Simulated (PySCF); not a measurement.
# Two runs on C$_{5}$H$_{14}$BP

System: C$_{5}$H$_{14}$BP.
Method of the first run: GIAO PBE0/pcSseg-1 NMR shielding, non-relativistic, IEF-PCM benzene (PySCF 2.14.0).

The geometry comes from this level: PBE0-D3(BJ)/def2-SVP. Text and figures count atoms from 1; the logs count them from 0 in places.

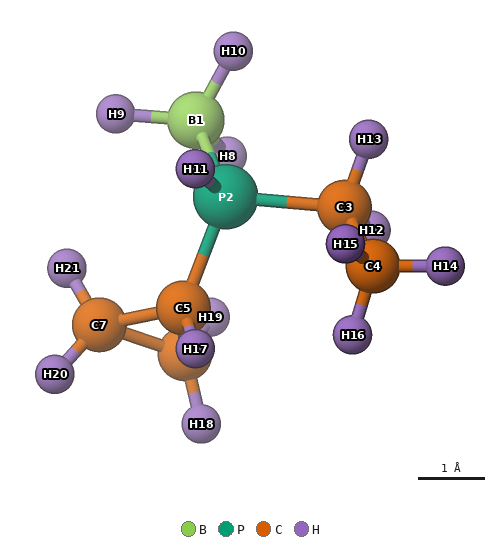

Fig. 1: The structure (ball-and-stick view, seen at a tilt; atoms are numbered from 1 in the order of the input).

### Input, the first run
```
{"job": {"kind": "nmr", "xc": "PBE0", "basis": "pcSseg-1", "solvent": "benzene", "pop": true}, "charge": 0, "multiplicity": 1}
B     -0.042631     2.086132     0.635043
P      0.473884     0.303581     1.092492
C      2.056946    -0.210366     0.331577
C      2.540105    -1.611632     0.666349
C     -0.719871    -0.996464     0.694485
C     -1.454205    -0.922525    -0.621561
C     -2.188317    -0.660935     0.648995
H     -0.203956     2.054510    -0.579776
H     -1.054284     2.342427     1.269894
H      0.924408     2.761077     0.963699
H      0.714429     0.086140     2.475098
H      1.913004    -0.078194    -0.753734
H      2.788410     0.556455     0.634691
H      3.513763    -1.810016     0.193119
H      2.666697    -1.749841     1.751609
H      1.840482    -2.381202     0.306936
H     -0.454129    -1.994750     1.056321
H     -1.624101    -1.865758    -1.146893
H     -1.251327    -0.065806    -1.270244
H     -2.879870    -1.418971     1.024960
H     -2.475394     0.372577     0.860737
```

The first line tells a small driver script what to run in PySCF; the rest is the geometry in Å.

Command:
```bash
OMP_NUM_THREADS=1 python <driver script> task.json out
```

Hardware: 1 CPU thread, shared host.

### Output (the first run)
```
coarse grid: 16824 points
cycle   1  E = -564.5677007373  dE =  6.207e-01  |g| = 4.678e-01  |ddm| = 3.859e+00
cycle   2  E = -564.5708959510  dE = -3.195e-03  |g| = 4.706e-01  |ddm| = 9.885e-01
cycle   3  E = -564.6351712251  dE = -6.428e-02  |g| = 3.933e-02  |ddm| = 4.884e-01
cycle   4  E = -564.6354654261  dE = -2.942e-04  |g| = 1.893e-02  |ddm| = 5.563e-02
cycle   5  E = -564.6355670077  dE = -1.016e-04  |g| = 3.039e-03  |ddm| = 2.109e-02
cycle   6  E = -564.6355693664  dE = -2.359e-06  |g| = 5.710e-04  |ddm| = 3.415e-03
final grid: 154384 points
cycle   7  E = -564.6789103279  dE = -4.961e-05  |g| = 9.030e-03  |ddm| = 3.496e-02
cycle   8  E = -564.6789047716  dE =  5.556e-06  |g| = 1.034e-02  |ddm| = 1.558e-02
cycle   9  E = -564.6789319136  dE = -2.714e-05  |g| = 5.779e-04  |ddm| = 8.332e-03
cycle  10  E = -564.6789320065  dE = -9.286e-08  |g| = 1.817e-04  |ddm| = 8.525e-04
cycle  11  E = -564.6789320161  dE = -9.629e-09  |g| = 4.752e-05  |ddm| = 2.479e-04
cycle  12  E = -564.6789320166  dE = -5.341e-10  |g| = 1.573e-05  |ddm| = 5.817e-05
converged SCF energy = -564.6789320166

GIAO shielding tensors (ppm)
atom      isotropic    diamagn.    paramagn.     s11        s22        s33       span
  0 B      153.206     191.379     -38.172    148.658    152.734    158.227      9.569
  1 P      327.828     969.239    -641.410    290.128    318.722    374.634     84.506
  2 C      164.991     256.589     -91.599    155.273    161.718    177.982     22.710
  3 C      173.224     246.442     -73.218    162.205    171.314    186.155     23.950
  4 C      184.827     259.638     -74.811    152.582    178.014    223.885     71.303
  5 C      182.111     251.188     -69.077    155.474    178.241    212.617     57.144
  6 C      179.805     255.946     -76.141    153.544    176.081    209.790     56.246
  7 H       31.066      30.507       0.559     27.649     30.348     35.199      7.550
  8 H       30.935      29.947       0.989     26.722     30.037     36.047      9.325
  9 H       30.900      29.863       1.037     27.066     29.468     36.165      9.099
 10 H       26.338      31.159      -4.820     22.780     24.018     32.217      9.437
 11 H       29.777      34.118      -4.341     25.387     29.233     34.712      9.325
 12 H       29.701      31.562      -1.861     23.571     29.104     36.429     12.858
 13 H       29.761      26.985       2.776     24.581     26.678     38.025     13.444
 14 H       30.294      28.716       1.578     25.806     28.205     36.871     11.065
 15 H       29.904      30.840      -0.935     24.425     30.480     34.808     10.384
 16 H       30.372      33.580      -3.208     22.117     28.614     40.383     18.266
 17 H       30.569      30.694      -0.125     24.854     25.534     41.319     16.465
 18 H       30.456      31.825      -1.369     23.835     29.018     38.516     14.680
 19 H       30.400      30.339       0.062     24.245     25.682     41.273     17.028
 20 H       30.258      31.761      -1.504     22.950     29.151     38.672     15.722
```

The input of the second run differs as follows (lines with − go, lines with + come):
```diff
-"solvent": "benzene"
-"pop": true
+"solvent": "chloroform"
+"pop": false
```

Predict how the results change.

The total energy of the second run is 1.9 kcal/mol lower: the change of the electrostatic solvation energy at this fixed geometry, without cavity or dispersion terms. The LUMO goes from 0.83 to 0.93 eV. The dipole moment goes from 5.79 to 6.23 D. Of all shieldings, the largest change is that of P2, by +1.7 ppm. The number of SCF iterations is the same.

### Output (the second run)
```
coarse grid: 16824 points
cycle   1  E = -564.5721788323  dE =  6.164e-01  |g| = 4.643e-01  |ddm| = 3.858e+00
cycle   2  E = -564.5762388496  dE = -4.060e-03  |g| = 4.638e-01  |ddm| = 9.345e-01
cycle   3  E = -564.6381625483  dE = -6.192e-02  |g| = 3.839e-02  |ddm| = 4.593e-01
cycle   4  E = -564.6384406907  dE = -2.781e-04  |g| = 1.840e-02  |ddm| = 5.189e-02
cycle   5  E = -564.6385380766  dE = -9.739e-05  |g| = 2.845e-03  |ddm| = 2.024e-02
cycle   6  E = -564.6385401528  dE = -2.076e-06  |g| = 5.891e-04  |ddm| = 3.110e-03
final grid: 154384 points
cycle   7  E = -564.6818692312  dE = -4.989e-05  |g| = 8.959e-03  |ddm| = 3.483e-02
cycle   8  E = -564.6818641274  dE =  5.104e-06  |g| = 1.019e-02  |ddm| = 1.540e-02
cycle   9  E = -564.6818905357  dE = -2.641e-05  |g| = 5.470e-04  |ddm| = 8.130e-03
cycle  10  E = -564.6818906179  dE = -8.221e-08  |g| = 1.772e-04  |ddm| = 7.800e-04
cycle  11  E = -564.6818906273  dE = -9.393e-09  |g| = 4.197e-05  |ddm| = 2.358e-04
cycle  12  E = -564.6818906277  dE = -4.103e-10  |g| = 1.527e-05  |ddm| = 5.113e-05
converged SCF energy = -564.6818906277

GIAO shielding tensors (ppm)
atom      isotropic    diamagn.    paramagn.     s11        s22        s33       span
  0 B      153.304     191.649     -38.346    148.751    152.823    158.337      9.586
  1 P      329.573     969.255    -639.682    290.975    324.165    373.578     82.604
  2 C      165.157     256.594     -91.437    155.197    162.113    178.160     22.963
  3 C      173.458     246.388     -72.930    162.565    171.439    186.370     23.805
  4 C      184.988     259.508     -74.520    152.808    178.003    224.152     71.344
  5 C      182.233     251.398     -69.165    155.597    178.344    212.759     57.162
  6 C      179.987     256.166     -76.180    153.856    176.145    209.958     56.102
  7 H       31.155      30.717       0.438     27.773     30.484     35.208      7.435
  8 H       31.046      30.198       0.848     26.870     30.195     36.072      9.202
  9 H       31.035      30.113       0.923     27.246     29.647     36.214      8.968
 10 H       26.241      31.005      -4.764     22.685     23.858     32.180      9.496
 11 H       29.744      34.069      -4.325     25.318     29.212     34.702      9.384
 12 H       29.676      31.466      -1.790     23.518     29.075     36.434     12.916
 13 H       29.749      26.934       2.816     24.560     26.656     38.033     13.473
 14 H       30.246      28.634       1.611     25.724     28.157     36.856     11.132
 15 H       29.865      30.770      -0.904     24.353     30.437     34.805     10.452
 16 H       30.246      33.417      -3.171     21.974     28.424     40.340     18.366
 17 H       30.497      30.631      -0.134     24.763     25.432     41.296     16.532
 18 H       30.503      31.906      -1.403     23.891     29.071     38.548     14.657
 19 H       30.343      30.264       0.079     24.169     25.596     41.265     17.096
 20 H       30.343      31.870      -1.527     23.038     29.256     38.736     15.698
```

### The two runs side by side

| quantity | the first run | the second run |
| --- | --- | --- |
| outcome | converged | converged |
| total energy (hartree) | −564.678932 | −564.681891 |
| HOMO (eV) | −8.19 | −8.23 |
| LUMO (eV) | 0.83 | 0.93 |
| dipole moment (D) | 5.79 | 6.23 |
| shielding of P2 (ppm) | 327.8 | 329.6 |
| shielding of C3 (ppm) | 165.0 | 165.2 |
| shielding of C4 (ppm) | 173.2 | 173.5 |
| shielding of C5 (ppm) | 184.8 | 185.0 |
| shielding of C7 (ppm) | 179.8 | 180.0 |
| shielding of H10 (ppm) | 30.9 | 31.0 |
| shielding of H17 (ppm) | 30.4 | 30.2 |
| SCF iterations | 12 | 12 |
| basis functions | 196 | 196 |
| wall time (shared host) | 29 s | 27 s |

Hardware used for the timed runs behind this: one thread of Arm Neoverse V2. The machines were shared with other jobs.
